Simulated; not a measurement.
## Single-point calculation, with input and output: LaSI

The run: single-point calculation of LaSI (slab, 3 atoms in the cell). Method and program: DFT, PBE, dispersion d3bj, paw_fr, spin-orbit coupling.

Figures and captions count atoms from 1; the log counts them from 0 in places.

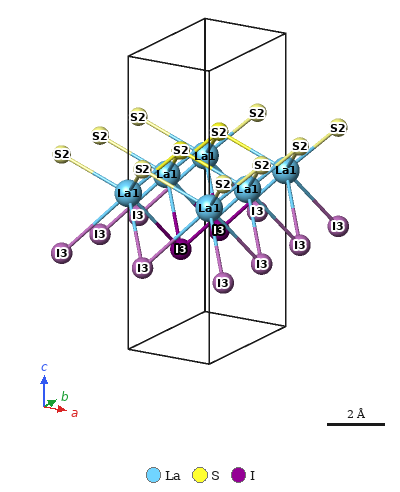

Figure 1. The structure (ball-and-stick view of the 1 × 2 repeat of the cell, with the vacuum cut short, seen slightly off an axis; neighbours outside the cell are drawn fainter; atoms are numbered from 1 in the order of the input).

## Summary

- outcome: converged
- electrons treated: 34
- free energy: −14679.1605 eV
- Fermi energy: −5.410 eV
- gap on the k-point mesh: 2.42 eV
- net moment of the cell: 0.00 μB
- integrated absolute moment: 0.00 μB
- largest force (length of the vector): 0.012 eV/Å
- hardware: 2 threads of INTEL XEON PLATINUM @ 2.30GHz (Emerald Rapids), 24 GiB of memory available, shared host
- wall time: 41 s (CPU time 81 s)
- peak memory: 1.7 GiB

## Input file
```yaml
crystal:
  lattice:
    - [4.3239178334, 0.0, 0.0]
    - [-2.1619589167, 3.7446226876, 0.0]
    - [0.0, 0.0, 32.0]
  atoms:
    - { symbol: La, position: [0.0, 0.0, 0.5106351145] }
    - { symbol: S, position: [0.3333333333, 0.6666666667, 0.5502856876] }
    - { symbol: I, position: [0.3333333333, 0.6666666667, 0.4390791979] }
  periodic: [true, true, false]
basis:
  ecutwfc: 420
kpoints:
  mp_grid: { grid: [6, 6, 1] }
hamiltonian:
  xc: pbe
  dispersion: d3bj
  pseudopotentials: { kind: paw_fr }
scf:
  occupations: { method: cold, width: 0.005 }
  initial_density: { chi_scale: 0.3 }
output:
  forces: true
  eigenvalues: true
  stress: true
magnetization:
  noncollinear: true
  spin_orbit: true
```

Launch command:
```bash
dft run input.yaml --threads 2 --pin off --max-ram 5632MiB --backend cpu --events-out ev --progress --plain --runs-dir out
```

## What the program printed
```
Engine: dft, x86_64-unknown-linux-gnu
Pseudopotentials: kind: paw_fr
Pseudopotential: La, paw_fr, valence charge 11, recommended cutoff 420 eV (normal), La.paw#standard-fr
Pseudopotential: S, paw_fr, valence charge 6, recommended cutoff 420 eV (normal), S.paw#standard-fr
Pseudopotential: I, paw_fr, valence charge 17, recommended cutoff 420 eV (normal), I.paw#standard-fr
Functional definition: PBE
  parameter kappa = 0.804
  parameter beta = 0.06672455060314922
  exchange = pbe_x(kappa = kappa, mu = beta*pi^2/3)
  correlation = pbe_c(beta = beta)
non-collinear run that drives no moment, with spin-orbit: no starting moment large enough to seed its density (crystal.atoms[].spin), no starting occupations that ask for one, no magnetisation constraint and no magnetic field, so the semilocal B_xc is pinned to zero
Crystal: 3 atoms, lattice volume = 518.126 Å³
Basis set: ecut = 420 eV, 10145 PW (Γ), exchange–correlation on 60×60×432 points (8 copies of the dense FFT grid, shifted against one another)
Bands: 42, of which v1, the nominal top of the filled ones, is band 34 counted from 1 (33 counted from 0)
Symmetry: 6 space group operations + 6 with time reversal
Magnetic group: BNS 156.50 (UNI 1280), of the structure as read, at distance tolerance 8.0e-5 Å
k-points: 7 of 36 (time reversal used)
Projection manifold: j_resolved (fully-relativistic pseudo-atomic orbitals)
Non-local potential: La, projectors of the file, l = 0: 3, l = 1: 4, l = 2: 4, l = 3: 6
Non-local potential: S, projectors of the file, l = 0: 2, l = 1: 4, l = 2: 4
Non-local potential: I, projectors of the file, l = 0: 2, l = 1: 4, l = 2: 4, l = 3: 4
PAW form: soft (Blöchl's): semilocal exchange-correlation on the pseudo side does not see the compensation charge
PAW one-centre angular grid: La, 590 points (default); XC on 64 Gauss nodes
PAW one-centre angular grid: S, 110 points (default); XC on 64 Gauss nodes
PAW one-centre angular grid: I, 590 points (default); XC on 96 Gauss nodes
Initial density: superposition of atomic densities (chi_scale 0.3, normalization cell, long waves kept whole (reshape's long-wave potential 9.81 eV rms))
Initial wavefunctions: pseudopotential atomic-orbital guess
Functional: x = pbe(κ = 0.804, μ = 0.2195149727645171), c = pbe(β = 0.06672455060314922)
SCF iter   1: F=—  HF=-14823.555068 eV  |F-HF|=—  |Δ(HF+E_count)|=         —  Δρ=3.41e-1  dr2=1.44e3  dr2_m=0.00e0 (ungated)  ethr=3.10e-3  |M|=0.00e0 ∫|m|=0.00e0 μB  |m|>n=0.0e0 m-floor=0.0e0 τ_xc=0.0e0  β_m=0.30  ⟨swp⟩=14.0  Hψ=2330  notcnv=0
preconditioner: auto → Resta (q_TF=auto, 1.733 Å⁻¹)  ε∞=1.9  [insulator: Δε(μ)=0.059 eV  Ē_g=9.664 eV  σ=0.005 eV  W_gap=1.00  n_scr=46 (ndim 8)  ℏωp=8.9 eV  f_vac=0.754  D(μ)=0.00/eV (n_scr^D=0)  ε∞_Penn≈1.9  vacuum switching on, ρ_ref=6.8e-3 e/Å³]
spin=Noncollinear: Resta preconditioning applied to the charge; magnetization (m_x, m_y, m_z) channels mix plain (no charge-response kernel on spin).
SCF iter   2: F=—  HF=-14837.177448 eV  |F-HF|=—  |Δ(HF+E_count)|=    1.36e1  S|Δr|=   5.74e-8  Δρ=1.76e-1  dr2=5.15e3  dr2_m=0.00e0 (ungated)  ethr=3.10e-3  |M|=0.00e0 ∫|m|=0.00e0 μB  |m|>n=0.0e0 m-floor=0.0e0 τ_xc=0.0e0  β_m=0.17  ⟨swp⟩=32.4  Hψ=8030  notcnv=0  defer=36  recentre
SCF iter   3: F=—  HF=-14737.280972 eV  |F-HF|=—  |Δ(HF+E_count)|=    9.99e1  S|Δr|=   7.22e-8  Δρ=9.06e-2  dr2=6.77e2  dr2_m=0.00e0 (ungated)  ethr=3.10e-3  |M|=0.00e0 ∫|m|=0.00e0 μB  |m|>n=0.0e0 m-floor=0.0e0 τ_xc=0.0e0  β_m=0.17  ⟨swp⟩=26.7  Hψ=5725  notcnv=0  defer=38
SCF iter   4: F=—  HF=-14701.470717 eV  |F-HF|=—  |Δ(HF+E_count)|=    3.58e1  S|Δr|=    0.00e0  Δρ=6.37e-2  dr2=4.60e1  dr2_m=0.00e0 (ungated)  ethr=3.10e-3  |M|=0.00e0 ∫|m|=0.00e0 μB  |m|>n=0.0e0 m-floor=0.0e0 τ_xc=0.0e0  β_m=0.16  ⟨swp⟩=16.1  Hψ=2689  notcnv=0  defer=39
SCF iter   5: F=—  HF=-14695.347508 eV  |F-HF|=—  |Δ(HF+E_count)|=    6.12e0  S|Δr|=    0.00e0  Δρ=5.50e-2  dr2=3.38e1  dr2_m=0.00e0 (ungated)  ethr=3.10e-3  |M|=0.00e0 ∫|m|=0.00e0 μB  |m|>n=0.0e0 m-floor=0.0e0 τ_xc=0.0e0  β_m=0.49  ⟨swp⟩=7.9  Hψ=1005  notcnv=0  defer=28
SCF iter   6: F=—  HF=-14682.745331 eV  |F-HF|=—  |Δ(HF+E_count)|=    1.26e1  S|Δr|=    0.00e0  Δρ=2.58e-2  dr2=8.42e0  dr2_m=0.00e0 (ungated)  ethr=3.10e-3  |M|=0.00e0 ∫|m|=0.00e0 μB  |m|>n=0.0e0 m-floor=0.0e0 τ_xc=0.0e0  β_m=0.74  ⟨swp⟩=8.3  Hψ=1124  notcnv=0  defer=27
SCF iter   7: F=—  HF=-14681.311239 eV  |F-HF|=—  |Δ(HF+E_count)|=    1.43e0  S|Δr|=    0.00e0  Δρ=1.95e-2  dr2=5.34e0  dr2_m=0.00e0 (ungated)  ethr=3.10e-3  |M|=0.00e0 ∫|m|=0.00e0 μB  |m|>n=0.0e0 m-floor=0.0e0 τ_xc=0.0e0  β_m=0.74  ⟨swp⟩=7.0  Hψ=859  notcnv=0  defer=20
SCF iter   8: F=—  HF=-14680.546815 eV  |F-HF|=—  |Δ(HF+E_count)|=   7.64e-1  S|Δr|=    0.00e0  Δρ=1.54e-2  dr2=3.62e0  dr2_m=0.00e0 (ungated)  ethr=3.10e-3  |M|=0.00e0 ∫|m|=0.00e0 μB  |m|>n=0.0e0 m-floor=0.0e0 τ_xc=0.0e0  β_m=0.87  ⟨swp⟩=6.6  Hψ=683  notcnv=0  defer=18
SCF iter   9: F=—  HF=-14679.816134 eV  |F-HF|=—  |Δ(HF+E_count)|=   7.31e-1  S|Δr|=    0.00e0  Δρ=1.09e-2  dr2=1.99e0  dr2_m=0.00e0 (ungated)  ethr=3.10e-3  |M|=0.00e0 ∫|m|=0.00e0 μB  |m|>n=0.0e0 m-floor=0.0e0 τ_xc=0.0e0  β_m=0.63  ⟨swp⟩=8.3  Hψ=647  notcnv=0  defer=24
SCF iter  10: F=—  HF=-14679.222633 eV  |F-HF|=—  |Δ(HF+E_count)|=   5.94e-1  S|Δr|=    0.00e0  Δρ=3.24e-3  dr2=2.52e-1  dr2_m=0.00e0 (ungated)  ethr=3.10e-3  |M|=0.00e0 ∫|m|=0.00e0 μB  |m|>n=0.0e0 m-floor=0.0e0 τ_xc=0.0e0  β_m=0.92  ⟨swp⟩=8.6  Hψ=1188  notcnv=0  defer=46
SCF iter  11: F=—  HF=-14679.161069 eV  |F-HF|=—  |Δ(HF+E_count)|=   6.16e-2  S|Δr|=    0.00e0  Δρ=8.04e-4  dr2=1.73e-2  dr2_m=0.00e0 (ungated)  ethr=7.42e-4  |M|=0.00e0 ∫|m|=0.00e0 μB  |m|>n=0.0e0 m-floor=0.0e0 τ_xc=0.0e0  β_m=0.90  ⟨swp⟩=7.9  Hψ=797  notcnv=0  defer=43
SCF iter  12: F=—  HF=-14679.163040 eV  |F-HF|=—  |Δ(HF+E_count)|=   1.97e-3  S|Δr|=    0.00e0  Δρ=7.39e-4  dr2=1.47e-2  dr2_m=0.00e0 (ungated)  ethr=5.09e-5  |M|=0.00e0 ∫|m|=0.00e0 μB  |m|>n=0.0e0 m-floor=0.0e0 τ_xc=0.0e0  β_m=0.67  ⟨swp⟩=7.6  Hψ=879  notcnv=0  defer=49
SCF iter  13: F=—  HF=-14679.160250 eV  |F-HF|=—  |Δ(HF+E_count)|=   2.79e-3  S|Δr|=    0.00e0  Δρ=2.09e-4  dr2=4.65e-4  dr2_m=0.00e0 (ungated)  ethr=4.33e-5  |M|=0.00e0 ∫|m|=0.00e0 μB  |m|>n=0.0e0 m-floor=0.0e0 τ_xc=0.0e0  β_m=0.84  ⟨swp⟩=6.1  Hψ=589  notcnv=0  defer=41
SCF iter  14: F=—  HF=-14679.160351 eV  |F-HF|=—  |Δ(HF+E_count)|=   1.01e-4  S|Δr|=    0.00e0  Δρ=9.01e-5  dr2=9.65e-5  dr2_m=0.00e0 (ungated)  ethr=1.37e-6  |M|=0.00e0 ∫|m|=0.00e0 μB  |m|>n=0.0e0 m-floor=0.0e0 τ_xc=0.0e0  β_m=0.76  ⟨swp⟩=5.9  Hψ=794  notcnv=0  defer=44
SCF iter  15: F=—  HF=-14679.160450 eV  |F-HF|=—  |Δ(HF+E_count)|=   9.89e-5  S|Δr|=    0.00e0  Δρ=2.33e-5  dr2=5.18e-6  dr2_m=0.00e0 (ungated)  ethr=2.84e-7  |M|=0.00e0 ∫|m|=0.00e0 μB  |m|>n=0.0e0 m-floor=0.0e0 τ_xc=0.0e0  β_m=0.84  ⟨swp⟩=5.4  Hψ=749  notcnv=0  defer=41
SCF iter  16: F=—  HF=-14679.160452 eV  |F-HF|=—  |Δ(HF+E_count)|=   2.25e-6  S|Δr|=    0.00e0  Δρ=1.63e-5  dr2=1.99e-6  dr2_m=0.00e0 (ungated)  ethr=1.52e-8  |M|=0.00e0 ∫|m|=0.00e0 μB  |m|>n=0.0e0 m-floor=0.0e0 τ_xc=0.0e0  β_m=0.74  ⟨swp⟩=4.1  Hψ=762  notcnv=0  defer=31
SCF iter  17: F=—  HF=-14679.160452 eV  |F-HF|=—  |Δ(HF+E_count)|=   4.53e-7  S|Δr|=    0.00e0  Δρ=5.33e-6  dr2=2.12e-7  dr2_m=0.00e0 (ungated)  ethr=5.85e-9  |M|=0.00e0 ∫|m|=0.00e0 μB  |m|>n=0.0e0 m-floor=0.0e0 τ_xc=0.0e0  β_m=0.84  ⟨swp⟩=4.4  Hψ=586  notcnv=0  defer=28
SCF iter  18: F=-14679.160452 eV  HF=-14679.160452 eV  |F-HF|=9.09e-9  |Δ(HF+E_count)|=   1.15e-8  S|Δr|=    0.00e0  Δρ=1.26e-6  dr2=1.34e-8  dr2_m=0.00e0 (ungated)  ethr=2.94e-10  |M|=0.00e0 ∫|m|=0.00e0 μB  |m|>n=0.0e0 m-floor=0.0e0 τ_xc=0.0e0  ⟨swp⟩=40.1  Hψ=3614  notcnv=0
SCF 1 converged in 18 iterations: F = -14679.160452 eV  dr2 = 1.34e-8
  greatest PAW one-centre occupation: 0.998 electrons in one spin orbital (limit 2), on the I atom at site 2 (counted from 0), in its partial waves of l = 2
```

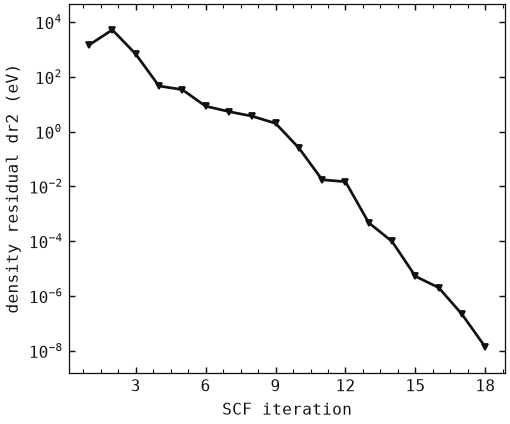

Figure 2. Convergence of the self-consistent field: density residual dr2 against the SCF iteration. The residual comes down, with one marked jump up, by a factor of about 4, at step 2.

```
SCF converged after 18 iterations
Stability not checked: this state was not tested for a lower state beside it, because cold or Methfessel-Paxton smearing, or corrected tetrahedra, fill the levels in a way that the test cannot read (fill_not_monotonic; see scf.lower_state_search)
Magnetization: |M| = 0.0000 μB,  M = (+0.0000, +0.0000, +0.0000) μB
Absolute magnetization: 0.0000 μB (∫|m|)
  site 0: m = (+0.0000, +0.0000, +0.0000) μB, |m| = 0.0000 μB  (R = 1.16 Å)
  site 1: m = (+0.0000, +0.0000, +0.0000) μB, |m| = 0.0000 μB  (R = 1.16 Å)
  site 2: m = (+0.0000, +0.0000, +0.0000) μB, |m| = 0.0000 μB  (R = 1.40 Å)
Free energy (F): -14679.160452 eV
Harris-Foulkes:  -14679.160452 eV  (|F-HF|=9.09e-9)
Internal energy: -14679.160452 eV  (E = F + TS)
E sigma→0 (E₀):  -14679.160452 eV
Fermi energy:    -5.409800 eV
Step filling:    the computed levels leave a gap of 2.4190 eV = 483.8 smearing widths at the electron count; against every level under it full and every level over it empty, smearing changes F+E_penalty+E_count by +0.00e0 meV and its σ→0 estimate by +0.00e0 meV
--- Per-component energies (eV) ---
  E_band       = -871.842720
  E_kinetic    = 486.377233
  E_local      = -42888.787575  (includes V_loc(G=0)·N_el)
  E_nonlocal   = 34.845772
  E_hartree    = 21172.905181
  E_xc         = -364.127242
  E_vxc        = -362.827828  (∫ρ·V_xc dr)
  E_paw        = -10842.538033  (= ΣΔE_a)
  E_vpaw       = -487.257002  (= ΣTr[D̂ρ^β])
  E_aug_tail   = -0.000012  (compensation charges beyond the density's cutoff)
  E_ewald      = 17722.785966
  E_disp       = -0.621742  (pairwise vdW)
  E_smearing   = -0.000000  (= −TS)
  E_closure    = 0.000000  (closes the sum)
  Σ components = -14679.160452   (vs F -14679.160452, Δ=0.00e0)
--- Forces (eV/Å), atoms counted from 1 ---
  atom   1  La     0.00000000     0.00000000     0.01233519
  atom   2  S      0.00000000    -0.00000000    -0.00208965
  atom   3  I      0.00000000    -0.00000000    -0.01046401
  max |Σ_I F_I| component: 2.18e-4 eV/Å
--- 2D stress c σ (N/m, compression-positive) ---
       -1.070343       0.000000       0.000000
        0.000000      -1.070343       0.000000
        0.000000       0.000000       0.000000
  P = ½ c Tr σ = -1.0703 N/m
--- Band table (eV; the first three rows and the last of 7) ---
  k-point 0: bands = ["-51.1317", "-51.1317", "-51.1222", "-51.1222", "-49.4218", "-49.4218", "-49.4141", "-49.4141", "-49.4093", "-49.4093", "-38.1111", "-38.1111", "-23.5217", "-23.5217", "-21.2374", "-21.2374", "-21.0046", "-21.0046", "-17.9501", "-17.9501", "-16.7627", "-16.7627", "-8.9293", "-8.9293", "-7.9969", "-7.9969", "-7.9327", "-7.9327", "-7.5225", "-7.5225", "-6.8525", "-6.8525", "-6.7497", "-6.7497", "-3.9659", "-3.9659", "-3.5228", "-3.5228", "-3.4749", "-3.4749", "-3.3276", "-3.3276"]
  k-point 1: bands = ["-51.1316", "-51.1316", "-51.1222", "-51.1222", "-49.4217", "-49.4217", "-49.4141", "-49.4141", "-49.4093", "-49.4093", "-38.1039", "-38.1039", "-23.5696", "-23.5298", "-21.3158", "-21.1981", "-21.1127", "-21.0792", "-17.8557", "-17.8189", "-16.7895", "-16.6753", "-8.8902", "-8.8342", "-8.1536", "-8.1263", "-7.8299", "-7.8208", "-7.7046", "-7.6942", "-7.0916", "-7.0608", "-6.8019", "-6.7962", "-3.9377", "-3.9087", "-3.5490", "-3.5425", "-3.5006", "-3.4530", "-3.3544", "-3.3465"]
  k-point 2: bands = ["-51.1316", "-51.1316", "-51.1221", "-51.1221", "-49.4216", "-49.4216", "-49.4141", "-49.4141", "-49.4092", "-49.4092", "-38.0894", "-38.0894", "-23.6323", "-23.5931", "-21.4499", "-21.3580", "-21.1314", "-21.1197", "-17.6879", "-17.6524", "-16.7131", "-16.6062", "-8.9663", "-8.9032", "-8.4900", "-8.4747", "-7.8237", "-7.7889", "-7.6767", "-7.6687", "-7.2723", "-7.2699", "-6.7003", "-6.6979", "-4.1125", "-4.1079", "-3.5749", "-3.5738", "-3.5106", "-3.4893", "-3.3882", "-3.3727"]
  k-point 6: bands = ["-51.1315", "-51.1315", "-51.1221", "-51.1221", "-49.4215", "-49.4215", "-49.4142", "-49.4141", "-49.4092", "-49.4092", "-38.0785", "-38.0785", "-23.7121", "-23.5970", "-21.6340", "-21.2777", "-21.2638", "-21.1480", "-17.5963", "-17.5766", "-16.6530", "-16.4683", "-9.0272", "-8.8810", "-8.4988", "-8.2579", "-8.2211", "-8.2175", "-7.7301", "-7.7061", "-7.3962", "-7.2413", "-6.6241", "-6.6228", "-4.2038", "-4.1467", "-3.6323", "-3.5925", "-3.5708", "-3.4158", "-3.3846", "-3.3760"]
```

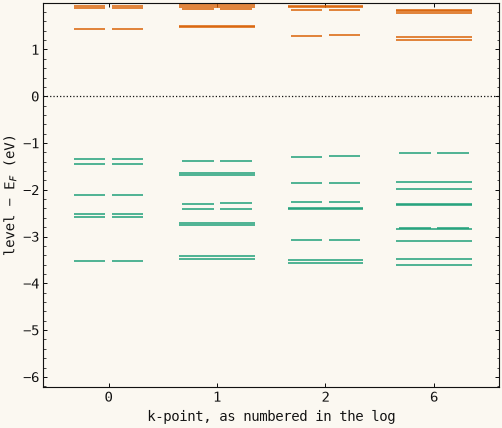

Figure 3. Kohn–Sham levels near the Fermi level (dotted) at the few k-points that the log prints; levels within 0.02 eV of each other stand side by side. Among these points the highest filled and lowest empty levels are 2.42 eV apart, which is the gap on the mesh.
